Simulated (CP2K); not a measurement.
# CH2F3Si (SMILES [CH2][Si](F)(F)F) at GFN2-xTB

What is the vertical electron affinity of CH2F3Si at GFN2-xTB? 

The results are computed with CP2K 2026.2.

3 further runs of the same task are left out: 2 that didn't finish, 1 set aside as unsound or not needed.

## Step 1: The structure to begin with

CH2F3Si: 7 atoms, total charge 0, spin state doublet. SMILES: `[CH2][Si](F)(F)F`. Geometry: relaxed at PBE0-D4/def2-TZVP.

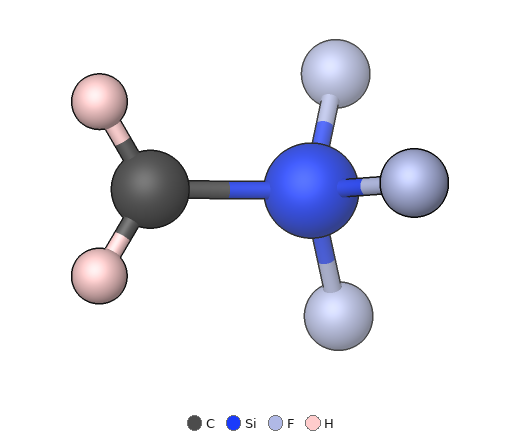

The structure, seen from a chosen angle (carbon dark grey, silicon blue, fluorine light blue, hydrogen pink).

## Step 2: Energy and gradient at GFN2-xTB

The input, molecule.pdb:

```
HETATM    1 C    MOL A   1      -0.692   0.402   0.764  1.00  0.00           C
HETATM    2 Si   MOL A   1       0.443  -0.261  -0.484  1.00  0.00          SI
HETATM    3 F    MOL A   1       0.009   0.178  -1.934  1.00  0.00           F
HETATM    4 F    MOL A   1       0.495  -1.838  -0.481  1.00  0.00           F
HETATM    5 F    MOL A   1       1.917   0.241  -0.237  1.00  0.00           F
HETATM    6 H    MOL A   1      -1.731   0.616   0.542  1.00  0.00           H
HETATM    7 H    MOL A   1      -0.380   0.593   1.784  1.00  0.00           H
END
```

The input, gas.inp:

```
&GLOBAL
    PROJECT_NAME gas
    RUN_TYPE ENERGY_FORCE
    PRINT_LEVEL MEDIUM
&END GLOBAL

&FORCE_EVAL
    METHOD Quickstep
    &DFT
        CHARGE 0
        MULTIPLICITY 2
        UKS T
        # Quickstep
        &QS
            METHOD XTB
            EPS_DEFAULT 1.0E-10
            &XTB
                GFN_TYPE TBLITE
                &TBLITE
                    METHOD GFN2
                &END TBLITE
                CHECK_ATOMIC_CHARGES F
            &END XTB
        &END QS
        # cluster boundary conditions
        &POISSON
            PERIODIC NONE
            POISSON_SOLVER ANALYTIC
        &END POISSON
        # SCF settings
        &SCF
            SCF_GUESS ATOMIC
            EPS_SCF 1.0E-07
            MAX_SCF 150
            ADDED_MOS 8
            &DIAGONALIZATION
                ALGORITHM STANDARD
            &END DIAGONALIZATION
            &MIXING
                METHOD DIRECT_P_MIXING
                ALPHA 0.4
            &END MIXING
            &SMEAR ON
                METHOD FERMI_DIRAC
                ELECTRONIC_TEMPERATURE [K] 300
            &END SMEAR
        &END SCF
        &PRINT
            &MOMENTS
                PERIODIC F
                REFERENCE COM
                MAX_MOMENT 1
            &END MOMENTS
            &MO ON
                ENERGIES T
                OCCUPATION_NUMBERS T
                NDIGITS 6
                &EACH
                    QS_SCF 0
                &END EACH
                ADD_LAST NUMERIC
            &END MO
            &HIRSHFELD OFF
            &END HIRSHFELD
        &END PRINT
    &END DFT
    # structure
    &SUBSYS
        &CELL
            ABC [angstrom] 15.6 14.5 15.7
            PERIODIC NONE
        &END CELL
        &TOPOLOGY
            COORD_FILE_NAME molecule.pdb
            COORD_FILE_FORMAT PDB
            CONN_FILE_FORMAT OFF
            &CENTER_COORDINATES
            &END CENTER_COORDINATES
        &END TOPOLOGY
    &END SUBSYS
    # extra output
    &PRINT
        &FORCES ON
        &END FORCES
    &END PRINT
&END FORCE_EVAL
```

The run is started by

```
OMP_NUM_THREADS=1 cp2k.psmp gas.inp > gas.out
```

Log:

```text
CP2K| version string:                                       CP2K version 2026.2
[...]
 GLOBAL| Method name                                                        CP2K
[...]
 GLOBAL| Run type                                                   ENERGY_FORCE
[...]
                             - Atoms:                                          7
[...]
                             - Spherical basis functions:                     27
[...]
 Number of electrons:                                                         16
[...]
  *** SCF run converged in    17 steps ***
[...]
  Fermi energy:                                                -0.38934198405094
[...]
 TB_DIPOLE| Moment [Debye]         -1.53753366       0.88168036       1.68676870
 TB_DIPOLE| Derivative [a.u.]       0.00000000       0.00000000       0.00000000
[...]
 ENERGY| Total FORCE_EVAL ( QS ) energy [hartree]            -19.188895861485658
 FORCES| Atomic forces [hartree/bohr]
 FORCES|   Atom     x               y               z               |f|
 FORCES|      1 -1.31281040E-02  7.46438247E-03  1.42258411E-02   2.07470160E-02
 FORCES|      2 -3.31563146E-04  9.55322225E-04  7.31395133E-04   1.24800381E-03
 FORCES|      3  1.29194401E-03 -3.29808938E-04 -7.29248350E-03   7.41338039E-03
 FORCES|      4  3.06830908E-03 -6.84734795E-03 -3.15578000E-03   8.14000258E-03
 FORCES|      5  6.84908717E-03 -2.60166170E-04 -2.18204610E-03   7.19298316E-03
 FORCES|      6  4.85901421E-03 -5.59784773E-04  2.25066598E-03   5.38413182E-03
 FORCES|      7 -2.60868732E-03 -4.22596865E-04 -4.57759259E-03   5.28565905E-03
 FORCES| Sum     1.96023753E-16  3.83265468E-17  5.72458747E-17
 FORCES| Total atomic force                                       2.07777107E-16
[...]
```

It took 0.46 s on 1 thread of Arm Neoverse N1, shared host; peak memory 0.14 GiB.

## Step 3: The singlet anion at the same level

molecule.pdb is that of step 2.

Changes to gas.inp since step 2:

```diff
@@ -7,8 +7,5 @@
 &FORCE_EVAL
-    METHOD Quickstep
+    METHOD QUICKSTEP
     &DFT
-        CHARGE 0
-        MULTIPLICITY 2
-        UKS T
-        # Quickstep
+        CHARGE -1
         &QS
@@ -24,3 +21,2 @@
         &END QS
-        # cluster boundary conditions
         &POISSON
@@ -29,3 +25,2 @@
         &END POISSON
-        # SCF settings
         &SCF
@@ -34,3 +29,3 @@
             MAX_SCF 150
-            ADDED_MOS 8
+            ADDED_MOS 2
             &DIAGONALIZATION
@@ -47,2 +42,3 @@
         &END SCF
+        # extra output
         &PRINT
@@ -68,4 +64,5 @@
     &SUBSYS
+        # vacuum box
         &CELL
-            ABC [angstrom] 15.6 14.5 15.7
+            ABC 15.6 14.5 15.7
             PERIODIC NONE
@@ -80,3 +77,2 @@
     &END SUBSYS
-    # extra output
     &PRINT
```

The run is started by

```
OMP_NUM_THREADS=1 cp2k.psmp -i gas.inp > gas.out 2>&1
```

Log:

```text
CP2K| version string:                                       CP2K version 2026.2
[...]
 GLOBAL| Method name                                                        CP2K
[...]
 GLOBAL| Run type                                                   ENERGY_FORCE
[...]
                             - Atoms:                                          7
[...]
                             - Spherical basis functions:                     27
[...]
 Number of electrons:                                                         32
[...]
  *** SCF run converged in    19 steps ***
[...]
  Fermi energy:                                                 0.08543672233938
[...]
 TB_DIPOLE| Moment [Debye]          1.49719201      -0.91817635      -1.64484608
 TB_DIPOLE| Derivative [a.u.]       0.00000000       0.00000000       0.00000000
[...]
 ENERGY| Total FORCE_EVAL ( QS ) energy [hartree]            -19.401619299638192
 FORCES| Atomic forces [hartree/bohr]
 FORCES|   Atom     x               y               z               |f|
 FORCES|      1  1.64216365E-02 -4.84735339E-03 -1.88520827E-02   2.54669982E-02
 FORCES|      2 -7.03716738E-02  4.91968336E-02  7.65362174E-02   1.15023013E-01
 FORCES|      3  1.49464125E-03 -1.33829751E-03 -3.62930955E-02   3.63485045E-02
 FORCES|      4  1.60021301E-02 -4.14034258E-02 -1.58762943E-02   4.71420042E-02
 FORCES|      5  3.65430910E-02 -5.94116474E-04 -5.83403735E-03   3.70106264E-02
 FORCES|      6  2.98881260E-03 -5.60258957E-04  2.94249227E-03   4.23144794E-03
 FORCES|      7 -3.07863754E-03 -4.53381377E-04 -2.62319980E-03   4.06998046E-03
 FORCES| Sum     6.46184495E-17 -8.13151629E-17  7.02563008E-17
 FORCES| Total atomic force                                       1.25393969E-16
[...]
```

It took 0.44 s on 1 thread of Arm Neoverse N1, shared host; peak memory 0.14 GiB.

## Step 4: Results

At GFN2-xTB:

| quantity | value |
| --- | --- |
| doublet CH2F3Si: total energy | -19.18890 Eh |
| doublet CH2F3Si: dipole moment (from atomic charges alone) | 2.45 D |
| doublet CH2F3Si: HOMO energy (highest over α and β) | -11.20 eV |
| doublet CH2F3Si: LUMO energy (lowest over α and β) | -9.99 eV |
| doublet CH2F3Si: largest force on an atom | 1.067 eV/Å |
| singlet anion: total energy | -19.40162 Eh |
| singlet anion: HOMO energy | -1.70 eV |
| singlet anion: LUMO energy | 3.20 eV |
| singlet anion: HOMO–LUMO gap | 4.90 eV |
| singlet anion: largest force on an atom | 5.915 eV/Å |
| vertical electron affinity (to the singlet anion) | 5.788 eV |

What this shows: At fixed nuclei the extra electron is bound by 5.79 eV (133 kcal/mol). The largest force (doublet CH2F3Si) is 1.07 eV/Å: the shape isn't a stationary point for this species at this level. A minimal valence basis can't be trusted even for the sign of an electron affinity. xTB total energies overstate such differences by several eV unless an empirical shift is taken off; none is applied here. The dipole (doublet CH2F3Si) comes from point charges on the atoms alone, without atomic dipoles, so it is partial.
